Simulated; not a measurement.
**TiMo3: one candidate of a structure search**

Where does this trial cell of TiMo3 go when cell and atoms are let free?

Computed with an electronic-structure code (DFT PBE, scalar-relativistic, plane waves, PAW, unless a step's input says otherwise).

## (1) The starting structure

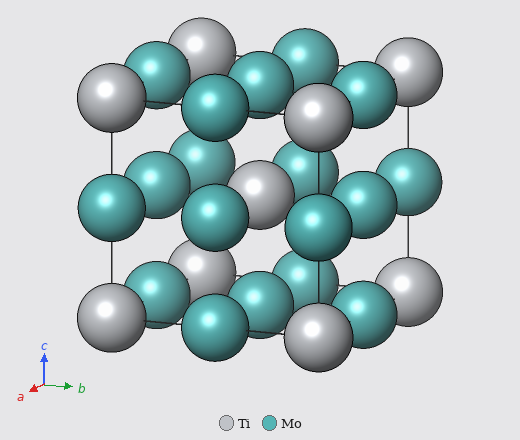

The starting structure, seen slightly off an axis (titanium light grey, molybdenum teal). Atoms on the faces are drawn again on the opposite ones. The cell drawn here is the conventional one.

Structure file:

```
CELL_PARAMETERS angstrom
-2.68329 2.68329 2.68329
2.68329 -2.68329 2.68329
2.68329 2.68329 -2.68329
ATOMIC_POSITIONS crystal
Ti 0.00000 0.00000 0.00000
Mo 0.00000 0.50000 0.50000
Mo 0.50000 0.00000 0.50000
Mo 0.50000 0.50000 0.00000
```

Recipe of the guess: random cell by space group and Wyckoff sites (Im-3m, No. 229). Lengths come from tabulated atomic sizes and are only a guess.

## (2) Probe: one point on a coarse mesh

File input.yaml:

```yaml
crystal:
  lattice:
    - [-2.68328589, 2.68328589, 2.68328589]
    - [2.68328589, -2.68328589, 2.68328589]
    - [2.68328589, 2.68328589, -2.68328589]
  atoms:
    - { symbol: Ti, position: [0.0, 0.0, 0.0] }
    - { symbol: Mo, position: [0.0, 0.5, 0.5] }
    - { symbol: Mo, position: [0.5, 0.0, 0.5] }
    - { symbol: Mo, position: [0.5, 0.5, 0.0] }
basis:
  ecutwfc: 420
kpoints:
  mp_grid: { grid: [4, 4, 4] }
hamiltonian:
  xc: pbe
scf:
  occupations: { method: gaussian, width: 0.1 }
  lower_state_search: "off"
output:
  forces: true
  stress: true
  eigenvalues: true
```

The run is started by

```
> dft run input.yaml --threads 1 --pin off --max-ram 2560MiB --backend cpu --events-out ev --progress --plain --runs-dir out
```

What it wrote, cut to the lines that bear on the results:

```text
Warning: RAYON_NUM_THREADS=1 ignored (pool sized by the plan → 1); use --threads N
[...]
Pseudopotentials: kind: paw
Pseudopotential: Ti, paw, valence charge 12, recommended cutoff 420 eV (normal), Ti.paw
Pseudopotential: Mo, paw, valence charge 14, recommended cutoff 420 eV (normal), Mo.paw
Functional definition: PBE
[...]
Crystal: 4 atoms, lattice volume = 77.279 Å³
Basis set: ecut = 420 eV, 1505 PW (Γ), exchange–correlation on 64×64×64 points (8 copies of the dense FFT grid, shifted against one another)
Bands: 33, of which v1, the nominal top of the filled ones, is band 27 counted from 1 (26 counted from 0)
Symmetry: 48 space group operations
Space group: Im-3m (ITA 229), of the structure as read, at distance tolerance 4.3e-5 Å
[...]
SCF converged after 6 iterations
Free energy (F): -17363.515994 eV
[...]
E sigma→0 (E₀):  -17363.504519 eV
Entropy (-TS):   -0.022950 eV (-5.737 meV/atom)
Fermi energy:    15.096419 eV
[...]
--- Forces (eV/Å), atoms counted from 1 ---
  atom   1  Ti    -0.00000000     0.00000000     0.00000000
  atom   2  Mo     0.00000000    -0.00000000     0.00000000
  atom   3  Mo     0.00000000    -0.00000000     0.00000000
  atom   4  Mo     0.00000000    -0.00000000     0.00000000
[...]
--- Stress (GPa, compression-positive) ---
      -11.515383      -0.000000      -0.000000
       -0.000000     -11.515383       0.000000
       -0.000000       0.000000     -11.515383
  P = ⅓ Tr σ = -11.5154 GPa (-115.154 kbar)
--- Band table (eV; the first three rows and the last of 8) ---
[...]
```

Wall time 2.1 s (1 thread of Arm Neoverse V1, shared host); peak memory 0.32 GiB.

Read-out: pressure -11.5 GPa, largest force 0.00 eV/Å, gap on this mesh none (metal). A guess like this is first relaxed loosely on the coarse mesh.

## (3) A loose first relaxation

Edit input.yaml of step 2 so:

```diff
@@ -23 +23,6 @@
   eigenvalues: true
+relax:
+  adjacent_minimum: "off"
+  f_tol: 0.04
+  max_steps: 70
+  cell: { stress_tol: 0.4 }
```

The run is started by

```
> dft run input.yaml --threads 1 --pin off --max-ram 2560MiB --backend cpu --events-out ev --progress --plain --runs-dir out
```

What it wrote:

```text
Warning: RAYON_NUM_THREADS=1 ignored (pool sized by the plan → 1); use --threads N
Engine: dft, aarch64-unknown-linux-gnu
Pseudopotentials: kind: paw
Pseudopotential: Ti, paw, valence charge 12, recommended cutoff 420 eV (normal), Ti.paw
Pseudopotential: Mo, paw, valence charge 14, recommended cutoff 420 eV (normal), Mo.paw
Functional definition: PBE
  parameter kappa = 0.804
  parameter beta = 0.06672455060314922
  exchange = pbe_x(kappa = kappa, mu = beta*pi^2/3)
  correlation = pbe_c(beta = beta)
Crystal: 4 atoms, lattice volume = 77.279 Å³
Basis set: ecut = 420 eV, 1505 PW (Γ), exchange–correlation on 64×64×64 points (8 copies of the dense FFT grid, shifted against one another)
Bands: 33, of which v1, the nominal top of the filled ones, is band 27 counted from 1 (26 counted from 0)
Symmetry: 48 space group operations
Space group: Im-3m (ITA 229), of the structure as read, at distance tolerance 4.3e-5 Å
k-points: 8 of 64
Non-local potential: Ti, projectors of the file, l = 0: 3, l = 1: 2, l = 2: 3, l = 3: 1
Non-local potential: Mo, projectors of the file, l = 0: 3, l = 1: 2, l = 2: 2, l = 3: 1
PAW form: soft (Blöchl's): semilocal exchange-correlation on the pseudo side does not see the compensation charge
PAW one-centre angular grid: Ti, 590 points (default); XC on 64 Gauss nodes
PAW one-centre angular grid: Mo, 590 points (default); XC on 64 Gauss nodes
Initial density: superposition of atomic densities (neutral atoms: chi_scale 0, normalization atom), corrected by the library's trained network
Initial wavefunctions: pseudopotential atomic-orbital guess
Functional: x = pbe(κ = 0.804, μ = 0.2195149727645171), c = pbe(β = 0.06672455060314922)
SCF iter   1: F=—  HF=-17363.532785 eV  |F-HF|=—  |Δ(HF+E_count)|=         —  Δρ=1.05e-2  dr2=6.45e-2  ethr=1.77e-3  ⟨swp⟩=4.4  Hψ=874  notcnv=0
preconditioner: auto → Resta (q_TF=auto, 2.570 Å⁻¹)  ε∞=38.9  [insulator: Δε(μ)=0.109 eV  Ē_g=3.218 eV  σ=0.100 eV  W_gap=0.55  n_scr=18 (ndim 8)  ℏωp=19.8 eV  f_vac=0.000  D(μ)=4.26/eV (n_scr^D=42)  ε∞_Penn≈38.9]
SCF iter   2: F=—  HF=-17363.520537 eV  |F-HF|=—  |Δ(HF+E_count)|=   1.22e-2  Δρ=5.70e-3  dr2=1.87e-2  ethr=1.19e-4  ⟨swp⟩=1.0  Hψ=328  notcnv=0
SCF iter   3: F=—  HF=-17363.515950 eV  |F-HF|=—  |Δ(HF+E_count)|=   4.59e-3  Δρ=7.65e-4  dr2=2.11e-4  ethr=3.47e-5  ⟨swp⟩=2.5  Hψ=417  notcnv=0
SCF iter   4: F=—  HF=-17363.515982 eV  |F-HF|=—  |Δ(HF+E_count)|=   3.27e-5  Δρ=1.54e-4  dr2=1.52e-5  ethr=3.91e-7  ⟨swp⟩=2.2  Hψ=453  notcnv=0
SCF iter   5: F=—  HF=-17363.515993 eV  |F-HF|=—  |Δ(HF+E_count)|=   1.11e-5  Δρ=4.20e-5  dr2=1.63e-6  ethr=2.82e-8  ⟨swp⟩=2.0  Hψ=365  notcnv=0
SCF iter   6: F=-17363.515994 eV  HF=-17363.515994 eV  |F-HF|=5.86e-10  |Δ(HF+E_count)|=   1.29e-7  Δρ=9.09e-6  dr2=3.74e-8  ethr=1.85e-10  ⟨swp⟩=5.6  Hψ=1071  notcnv=0
SCF 1 converged in 6 iterations: F = -17363.515994 eV  dr2 = 3.74e-8
relax step   1: F+E_penalty+E_count = -17363.51599362 eV  Δ(F+E_penalty+E_count) = +0.000e0 eV  max|allowed force component| = 2.024e-28 eV/Å  Δτ_max = 0.0000 Å  P = -11.515 GPa  Ω = 77.279 Å³  (6 SCF iters, dr2 threshold 1.00e-7 eV, accepted)
Crystal: 4 atoms, lattice volume = 66.519 Å³
Basis set: ecut = 420 eV, 1289 PW (Γ), exchange–correlation on 64×64×64 points (8 copies of the dense FFT grid, shifted against one another)
Initial density: handed on by an earlier stage of this run
Initial wavefunctions: those handed on with the density
iter 1 solved again at ethr=2.19e-3 eV; its pass at ethr=3.10e-3 eV (dr2=1.18e0 eV) is discarded
SCF iter   1: F=—  HF=-17363.697520 eV  |F-HF|=—  |Δ(HF+E_count)|=         —  Δρ=2.91e-2  dr2=1.20e0  ethr=2.19e-3  ⟨swp⟩=1.0  Hψ=1530  notcnv=0
preconditioner: auto → Kerker (q_TF=auto, 2.635 Å⁻¹)  [metal: Δε(μ)=0.049 eV  Ē_g=3.721 eV  σ=0.100 eV  W_gap=0.27  n_scr=18 (ndim 8)  ℏωp=21.4 eV  f_vac=0.000  D(μ)=10.14/eV (n_scr^D=176)]
SCF iter   2: F=—  HF=-17363.621053 eV  |F-HF|=—  |Δ(HF+E_count)|=   7.65e-2  Δρ=1.18e-2  dr2=2.05e-1  ethr=2.19e-3  ⟨swp⟩=2.5  Hψ=312  notcnv=0
SCF iter   3: F=—  HF=-17363.602086 eV  |F-HF|=—  |Δ(HF+E_count)|=   1.90e-2  Δρ=2.80e-3  dr2=1.14e-2  ethr=3.80e-4  ⟨swp⟩=2.2  Hψ=340  notcnv=0
SCF iter   4: F=—  HF=-17363.600971 eV  |F-HF|=—  |Δ(HF+E_count)|=   1.12e-3  Δρ=4.04e-4  dr2=6.14e-5  ethr=2.11e-5  ⟨swp⟩=1.9  Hψ=308  notcnv=0
SCF iter   5: F=—  HF=-17363.600989 eV  |F-HF|=—  |Δ(HF+E_count)|=   1.87e-5  Δρ=7.10e-5  dr2=3.19e-6  ethr=1.14e-7  ⟨swp⟩=2.1  Hψ=365  notcnv=0
SCF iter   6: F=-17363.600989 eV  HF=-17363.600989 eV  |F-HF|=7.79e-10  |Δ(HF+E_count)|=   9.62e-9  Δρ=1.20e-5  dr2=7.05e-8  ethr=7.41e-10  ⟨swp⟩=6.2  Hψ=1013  notcnv=0
SCF 2 converged in 6 iterations: F = -17363.600989 eV  dr2 = 7.05e-8
relax step   2: F+E_penalty+E_count = -17363.60098935 eV  Δ(F+E_penalty+E_count) = -8.500e-2 eV  max|allowed force component| = 8.145e-29 eV/Å  Δτ_max = 0.0000 Å  P = +11.710 GPa  Ω = 66.519 Å³  energy of the carried Pulay correction = +2.071e-3 eV  (6 SCF iters, dr2 threshold 4.00e-7 eV, accepted)
Crystal: 4 atoms, lattice volume = 71.541 Å³
Basis set: ecut = 420 eV, 1433 PW (Γ), exchange–correlation on 64×64×64 points (8 copies of the dense FFT grid, shifted against one another)
iter 1 solved again at ethr=4.75e-4 eV; its pass at ethr=3.10e-3 eV (dr2=2.56e-1 eV) is discarded
SCF iter   1: F=—  HF=-17363.781318 eV  |F-HF|=—  |Δ(HF+E_count)|=         —  Δρ=1.29e-2  dr2=2.55e-1  ethr=4.75e-4  ⟨swp⟩=1.1  Hψ=1396  notcnv=0
preconditioner: auto → Kerker (q_TF=auto, 2.603 Å⁻¹)  [metal: Δε(μ)=0.075 eV  Ē_g=3.515 eV  σ=0.100 eV  W_gap=0.40  n_scr=18 (ndim 8)  ℏωp=20.6 eV  f_vac=0.000  D(μ)=5.17/eV (n_scr^D=54)]
SCF iter   2: F=—  HF=-17363.758292 eV  |F-HF|=—  |Δ(HF+E_count)|=   2.30e-2  Δρ=3.92e-3  dr2=2.60e-2  ethr=4.73e-4  ⟨swp⟩=2.4  Hψ=350  notcnv=0
preconditioner: auto → Resta (q_TF=auto, 2.603 Å⁻¹)  ε∞=35.7  [insulator: Δε(μ)=0.100 eV  Ē_g=3.495 eV  σ=0.100 eV  W_gap=0.52  n_scr=18 (ndim 8)  ℏωp=20.6 eV  f_vac=0.000  D(μ)=5.39/eV (n_scr^D=54)  ε∞_Penn≈35.7]
SCF iter   3: F=—  HF=-17363.755617 eV  |F-HF|=—  |Δ(HF+E_count)|=   2.68e-3  Δρ=1.00e-3  dr2=5.46e-4  ethr=4.82e-5  ⟨swp⟩=2.0  Hψ=303  notcnv=0
SCF iter   4: F=—  HF=-17363.755587 eV  |F-HF|=—  |Δ(HF+E_count)|=   3.03e-5  Δρ=1.84e-4  dr2=4.52e-5  ethr=1.01e-6  ⟨swp⟩=2.0  Hψ=457  notcnv=0
SCF iter   5: F=—  HF=-17363.755574 eV  |F-HF|=—  |Δ(HF+E_count)|=   1.25e-5  Δρ=4.13e-5  dr2=1.39e-6  ethr=8.37e-8  ⟨swp⟩=2.0  Hψ=317  notcnv=0
SCF iter   6: F=-17363.755574 eV  HF=-17363.755574 eV  |F-HF|=5.16e-8  |Δ(HF+E_count)|=   2.15e-9  Δρ=8.56e-6  dr2=8.19e-8  ethr=7.41e-10  ⟨swp⟩=6.0  Hψ=997  notcnv=0
SCF 3 converged in 6 iterations: F = -17363.755574 eV  dr2 = 8.19e-8
relax step   3: F+E_penalty+E_count = -17363.75557395 eV  Δ(F+E_penalty+E_count) = -1.546e-1 eV  max|allowed force component| = 2.575e-29 eV/Å  Δτ_max = 0.0000 Å  P = -1.131 GPa  Ω = 71.541 Å³  energy of the carried Pulay correction = +1.067e-3 eV  (6 SCF iters, dr2 threshold 4.00e-7 eV, accepted)
Crystal: 4 atoms, lattice volume = 71.069 Å³
iter 1 solved again at ethr=4.14e-6 eV; its pass at ethr=3.10e-3 eV (dr2=2.24e-3 eV) is discarded
SCF iter   1: F=—  HF=-17363.757654 eV  |F-HF|=—  |Δ(HF+E_count)|=         —  Δρ=1.19e-3  dr2=2.13e-3  ethr=4.14e-6  ⟨swp⟩=2.2  Hψ=1127  notcnv=0
preconditioner: auto → Resta (q_TF=auto, 2.606 Å⁻¹)  ε∞=35.7  [insulator: Δε(μ)=0.114 eV  Ē_g=3.509 eV  σ=0.100 eV  W_gap=0.56  n_scr=18 (ndim 8)  ℏωp=20.7 eV  f_vac=0.000  D(μ)=5.80/eV (n_scr^D=78)  ε∞_Penn≈35.7]
SCF iter   2: F=—  HF=-17363.757482 eV  |F-HF|=—  |Δ(HF+E_count)|=   1.72e-4  Δρ=3.82e-4  dr2=2.35e-4  ethr=3.95e-6  ⟨swp⟩=2.0  Hψ=288  notcnv=0
SCF iter   3: F=—  HF=-17363.757466 eV  |F-HF|=—  |Δ(HF+E_count)|=   1.56e-5  Δρ=8.26e-5  dr2=4.74e-6  ethr=4.34e-7  ⟨swp⟩=2.0  Hψ=297  notcnv=0
iter 4 did not close the SCF: its close was put off for the readings that it lacked (scf_convergence_deferred on its scf_iter line)
SCF iter   4: F=-17363.757466 eV  HF=-17363.757466 eV  |F-HF|=1.93e-10  |Δ(HF+E_count)|=   1.61e-7  Δρ=1.41e-5  dr2=8.29e-8  ethr=8.78e-9  ⟨swp⟩=2.4  Hψ=413  notcnv=0
iter 5 did not close the SCF: its close was put off for the readings that it lacked (scf_convergence_deferred on its scf_iter line)
SCF iter   5: F=-17363.757466 eV  HF=-17363.757466 eV  |F-HF|=4.78e-9  |Δ(HF+E_count)|=   1.66e-8  Δρ=3.01e-6  dr2=8.80e-9  ethr=1.54e-10  ⟨swp⟩=2.1  Hψ=441  notcnv=0
SCF iter   6: F=-17363.757466 eV  HF=-17363.757466 eV  |F-HF|=1.38e-10  |Δ(HF+E_count)|=  4.33e-10  Δρ=6.04e-7  dr2=3.28e-10  ethr=1.63e-11  ⟨swp⟩=2.2  Hψ=683  notcnv=0
SCF 4 converged in 6 iterations: F = -17363.757466 eV  dr2 = 3.28e-10
relax step   4: F+E_penalty+E_count = -17363.75746622 eV  Δ(F+E_penalty+E_count) = -1.892e-3 eV  max|allowed force component| = 2.078e-29 eV/Å  Δτ_max = 0.0000 Å  P = -0.085 GPa  Ω = 71.069 Å³  energy of the carried Pulay correction = +1.159e-3 eV  (6 SCF iters, dr2 threshold 4.00e-7 eV, accepted)
Initial wavefunctions: pseudopotential atomic-orbital guess (no wavefunctions were taken with the density)
iter 1 solved again at ethr=2.06e-8 eV; its pass at ethr=3.10e-3 eV (dr2=1.11e-5 eV) is discarded
SCF iter   1: F=—  HF=-17363.755977 eV  |F-HF|=—  |Δ(HF+E_count)|=         —  Δρ=1.72e-4  dr2=2.88e-6  ethr=2.06e-8  ⟨swp⟩=3.6  Hψ=1659  notcnv=0
preconditioner: auto → Resta (q_TF=auto, 2.606 Å⁻¹)  ε∞=35.6  [insulator: Δε(μ)=0.110 eV  Ē_g=3.511 eV  σ=0.100 eV  W_gap=0.55  n_scr=18 (ndim 8)  ℏωp=20.7 eV  f_vac=0.000  D(μ)=5.76/eV (n_scr^D=78)  ε∞_Penn≈35.6]
SCF iter   2: F=—  HF=-17363.755980 eV  |F-HF|=—  |Δ(HF+E_count)|=   2.60e-6  Δρ=9.06e-5  dr2=7.95e-7  ethr=5.33e-9  ⟨swp⟩=2.0  Hψ=471  notcnv=0
SCF iter   3: F=—  HF=-17363.755980 eV  |F-HF|=—  |Δ(HF+E_count)|=   5.90e-7  Δρ=6.26e-6  dr2=1.46e-8  ethr=1.47e-9  ⟨swp⟩=2.0  Hψ=476  notcnv=0
iter 4 did not close the SCF: its close was put off for the readings that it lacked (scf_convergence_deferred on its scf_iter line)
SCF iter   4: F=-17363.755980 eV  HF=-17363.755980 eV  |F-HF|=3.35e-10  |Δ(HF+E_count)|=   4.62e-9  Δρ=1.73e-6  dr2=8.52e-10  ethr=2.71e-11  ⟨swp⟩=2.0  Hψ=302  notcnv=0
iter 5 did not close the SCF: its close was put off for the readings that it lacked (scf_convergence_deferred on its scf_iter line)
SCF iter   5: F=-17363.755980 eV  HF=-17363.755980 eV  |F-HF|=2.18e-11  |Δ(HF+E_count)|=  5.20e-10  Δρ=3.70e-7  dr2=7.60e-11  ethr=1.58e-12  ⟨swp⟩=2.1  Hψ=434  notcnv=0
SCF iter   6: F=-17363.755980 eV  HF=-17363.755980 eV  |F-HF|=0.00e0  |Δ(HF+E_count)|=  7.28e-12  Δρ=4.22e-8  dr2=8.17e-13  ethr=1.00e-12  ⟨swp⟩=2.4  Hψ=675  notcnv=0
SCF 5 converged in 6 iterations: F = -17363.755980 eV  dr2 = 8.17e-13
relax step   5: F+E_penalty+E_count = -17363.75598049 eV  Δ(F+E_penalty+E_count) = +1.486e-3 eV  max|allowed force component| = 1.890e-29 eV/Å  Δτ_max = 0.0000 Å  P = -0.072 GPa  Ω = 71.069 Å³  stress off target by 7.23e-2 GPa  SCF on the basis re-selected at this cell (its energy is not comparable with the rows above)  (6 SCF iters)
basis re-selected at this cell: Δ(F+E_penalty+E_count) = +1.486e-3 eV, ΔP = +0.013 GPa vs the last step (what re-selecting the basis moved, of the pressure what is left beyond the Pulay correction that the steps carried, after the strain that the cell walked since its last selection, with what the two solves' SCF thresholds leave and, on support functions, any second-order correction that the steps lacked; it is no measure of the basis error at this ecutwfc). This SCF's stress stands 7.23e-2 GPa from its target on what of the cell is left free (relax.cell.stress_tol is 4.00e-1 GPa) and its largest allowed force component is 1.89e-29 eV/Å (relax.f_tol is 4.00e-2 eV/Å): within both
SCF converged after 6 iterations
Free energy (F): -17363.755980 eV
Harris-Foulkes:  -17363.755980 eV  (|F-HF|=0.00e0)
Internal energy: -17363.727182 eV  (E = F + TS)
E sigma→0 (E₀):  -17363.741581 eV
Entropy (-TS):   -0.028798 eV (-7.200 meV/atom)
Fermi energy:    16.769062 eV
--- Per-component energies (eV) ---
  E_band       = -451.629526
  E_kinetic    = 1596.498780
  E_local      = -3690.981496  (includes V_loc(G=0)·N_el)
  E_nonlocal   = 443.950774
  E_hartree    = 1305.634609
  E_xc         = -645.255342
  E_vxc        = -805.391362  (∫ρ·V_xc dr)
  E_paw        = -10654.227840  (= ΣΔE_a)
  E_vpaw       = -606.975708  (= ΣTr[D̂ρ^β])
  E_aug_tail   = 0.000279  (compensation charges beyond the density's cutoff)
  E_ewald      = -5719.346946
  E_smearing   = -0.028798  (= −TS)
  E_closure    = 0.000000  (closes the sum)
  Σ components = -17363.755980   (vs F -17363.755980, Δ=0.00e0)
--- Forces (eV/Å), atoms counted from 1 ---
  atom   1  Ti    -0.00000000     0.00000000    -0.00000000
  atom   2  Mo    -0.00000000    -0.00000000    -0.00000000
  atom   3  Mo     0.00000000    -0.00000000    -0.00000000
  atom   4  Mo     0.00000000    -0.00000000    -0.00000000
  max |Σ_I F_I| component: 5.56e-29 eV/Å
--- Stress (GPa, compression-positive) ---
       -0.072294       0.000000       0.000000
       -0.000000      -0.072294       0.000000
       -0.000000      -0.000000      -0.072294
  P = ⅓ Tr σ = -0.0723 GPa (-0.723 kbar)
--- Band table (eV; the first three rows and the last of 8) ---
  k-point 0: bands = ["-44.2188", "-43.9351", "-43.9351", "-39.9576", "-18.8068", "-18.8068", "-18.8068", "-18.3273", "-18.3273", "-18.3273", "-17.4590", "-17.4590", "-17.4590", "-16.1171", "-16.1171", "-16.1171", "10.4616", "12.0268", "12.0268", "12.0268", "13.1238", "13.1238", "14.6119", "15.3747", "15.3747", "18.0739", "18.0739", "18.0739", "18.5482", "18.5482", "18.5482", "20.5172", "20.5172"]
  k-point 1: bands = ["-44.1817", "-43.9713", "-43.9366", "-39.9599", "-18.8100", "-18.6277", "-18.6182", "-18.3269", "-18.2750", "-18.2567", "-17.6712", "-17.6598", "-17.4577", "-16.1996", "-16.1985", "-16.1207", "11.3281", "12.5310", "12.6681", "12.7621", "13.4887", "13.8904", "14.6761", "15.5856", "15.7748", "16.8811", "16.9619", "17.1990", "17.6213", "18.5146", "18.6237", "19.1172", "19.4761"]
  k-point 2: bands = ["-44.1209", "-44.0313", "-43.9380", "-39.9622", "-18.8133", "-18.3266", "-18.2789", "-18.2378", "-18.1635", "-18.1576", "-18.1070", "-18.0746", "-17.4564", "-16.2870", "-16.2862", "-16.1243", "12.8079", "13.2285", "13.3373", "14.0372", "14.0686", "14.8723", "14.9421", "15.6369", "15.6767", "15.9310", "16.1962", "16.3811", "16.8409", "17.6926", "17.7222", "18.1880", "18.6530"]
  k-point 7: bands = ["-44.1176", "-44.1176", "-43.8532", "-39.9573", "-18.8685", "-18.8685", "-18.8685", "-18.2779", "-18.2779", "-18.2779", "-17.4538", "-17.4538", "-17.4538", "-16.1212", "-16.1212", "-16.1212", "13.4372", "13.4372", "13.4707", "13.5631", "13.5631", "13.5631", "13.6071", "14.7332", "14.7332", "16.7311", "16.7311", "16.7311", "17.4344", "17.4344", "17.4344", "18.0331", "18.0331"]
--- Relaxed structure (4 steps of the walk, 4 accepted, 1 SCFs on fresh bases) ---
  F+E_penalty+E_count = -17363.75598049 eV   max|allowed force component| = 1.890e-29 eV/Å   (the final SCF, on the basis selected at the relaxed cell)
  cell:  # Å, volume = 71.0686 Å³
    - [-2.6093916211540815, 2.6093916211540815, 2.6093916211540815]
    - [2.6093916211540815, -2.6093916211540815, 2.6093916211540815]
    - [2.6093916211540815, 2.6093916211540815, -2.6093916211540815]
  atoms:
    - { symbol: Ti, position: [3.4691276962175286e-34, -3.9356655588144256e-33, -2.7035271011919852e-33] }
    - { symbol: Mo, position: [-9.508650870253498e-34, 0.5, 0.5] }
    - { symbol: Mo, position: [0.5, 1.5628285769479723e-33, 0.5] }
    - { symbol: Mo, position: [0.5, 0.5, 6.0643318324434375e-34] }
```

It took 8.6 s on 1 thread of Arm Neoverse V1, shared host; peak memory 0.33 GiB.

Step by step:

```csv
step,E - E(step 1) (eV/cell),largest force component (eV/Å),pressure (GPa),volume (Å³)
1,0.0000,0.0000,-11.52,77.28
2,-0.0850,0.0000,11.71,66.52
3,-0.2396,0.0000,-1.13,71.54
4,-0.2415,0.0000,-0.09,71.07
5,-0.2400,0.0000,-0.07,71.07
```

Step 1 is the start. Step 5 repeats the geometry before it on a plane-wave basis chosen anew for that cell, so its energy need not be comparable with the rows above.

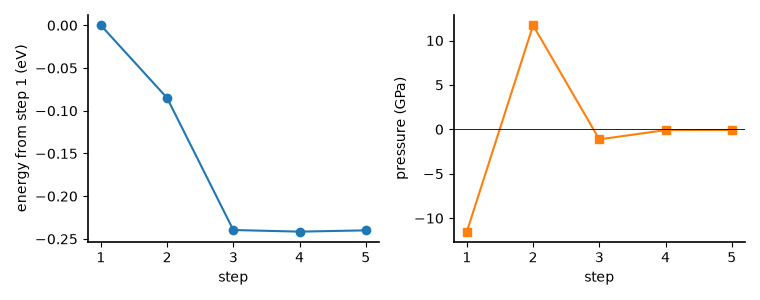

Energy and pressure along the relaxation.

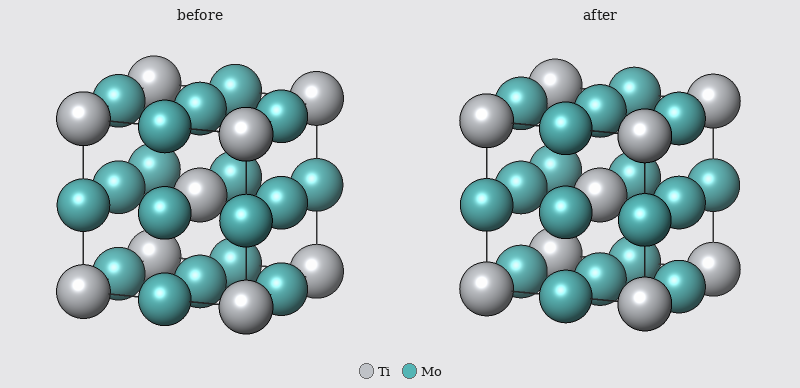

Before and after, at one scale. The change is too small to see at this scale.

Lengths and angles in the start's conventional setting:

|  | before | after | change |
| --- | --- | --- | --- |
| a (Å) | 5.367 | 5.219 | -2.8 % |
| b (Å) | 5.367 | 5.219 | -2.8 % |
| c (Å) | 5.367 | 5.219 | -2.8 % |
| volume (Å³/atom) | 19.32 | 17.77 | -8.0 % |
| shortest distance (Å) | 2.683 | 2.609 | -2.8 % |
| space group (0.01 Å) | Im-3m | Im-3m | same |

Forces and stress were held to the start's 48 operations: a distortion of lower symmetry was not tested.

(Continued in part 2 of 3.)
